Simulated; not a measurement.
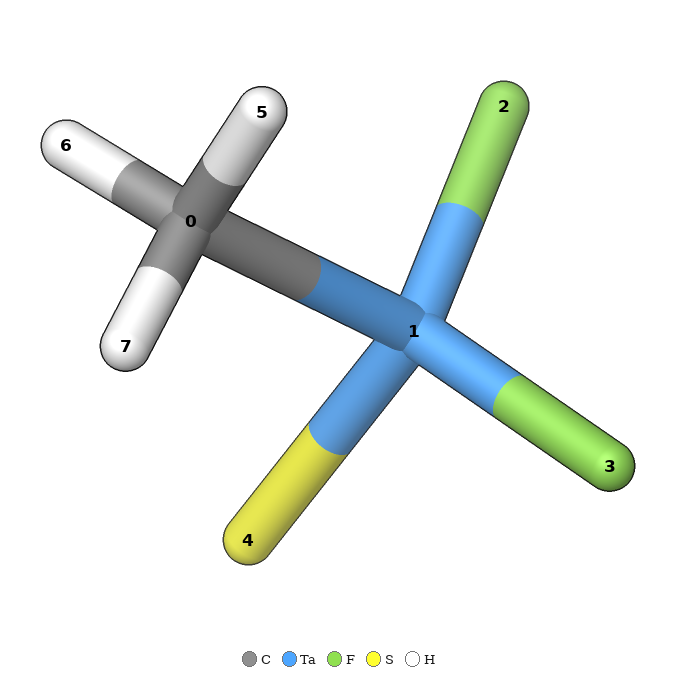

The picture shows the input geometry. Atoms are numbered from 0, in the order of the input.

Input file:

```yaml
crystal:
  periodic: [false, false, false]
  atoms:
    - {symbol: C, position_ang: [-0.927351, -0.089557, 0.600668]}
    - {symbol: Ta, position_ang: [0.838873, -0.028225, -0.584640]}
    - {symbol: F, position_ang: [1.981247, -1.337163, 0.089328]}
    - {symbol: F, position_ang: [0.301358, -0.235300, -2.356863]}
    - {symbol: S, position_ang: [1.630185, 1.942525, -0.240358]}
    - {symbol: H, position_ang: [-1.406832, -1.069983, 0.488588]}
    - {symbol: H, position_ang: [-0.693620, 0.072768, 1.656845]}
    - {symbol: H, position_ang: [-1.631761, 0.687734, 0.290632]}
basis:
  gaussian: {orbitals: def2-SVP}
hamiltonian: {xc: {name: r2SCAN}}
md: {timestep: 1 fs, n_steps: 30, ensemble: nvt_nose_hoover, temperature: 500, initial_velocities: maxwell_boltzmann, seed: 993}
```

It was started with:

```sh
dft run in.yaml --threads 4 --pin off --events-out ev --progress --plain --max-ram 10444MiB
```

Output (its end):

```
mean field -18900.90902537 eV, -694.5955951859 hartree, gradient 2.0e-5 eV, S^2 0.000000; 1 other end points of the search recorded, 0 dependent functions left out
the calculation of the forces begins
reference -18900.90904559 eV, -694.5955959291 hartree; 28, 28 occupied and 79, 79 virtual orbitals, 1137 factors
md step    30: t =    30.00 fs  T =   192.1 K  F+E_penalty+E_count = -18900.90902537 eV  E_kin = 0.148965 eV  conserved = -18900.76734119 eV  (34 SCF iters)
Total energy: -18900.90904559 eV, -694.5955959291 hartree
Atom 0 at    -0.968431    -0.191391     0.526451 Å, force     1.948266    -1.420541    -1.417049 eV/Å
Atom 1 at     0.844428    -0.012481    -0.591153 Å, force     0.029788    -0.287905     0.069751 eV/Å
Atom 2 at     1.973818    -1.338583     0.115573 Å, force    -0.122605     0.184442    -0.071349 eV/Å
Atom 3 at     0.171280    -0.337008    -2.324390 Å, force     0.277774     0.309325     0.128192 eV/Å
Atom 4 at     1.700738     1.966432    -0.195934 Å, force    -0.433517    -0.455058    -0.208513 eV/Å
Atom 5 at    -1.275137    -1.234751     0.437498 Å, force     0.075176    -0.580120     0.303983 eV/Å
Atom 6 at    -0.905691     0.160138     1.499350 Å, force     0.103059     0.587059     2.523660 eV/Å
Atom 7 at    -1.711358     0.335671     0.033179 Å, force    -1.877941     1.662798    -1.328674 eV/Å
Dipole moment:    -0.412198    -0.366535     0.066216 e Å
```

The calculation finished and met its thresholds.

Time and hardware: the run behind this (8 atoms in its input) took 73 s of wall time on 4 threads of Arm Neoverse V2. The host was shared, and the program was a development build.
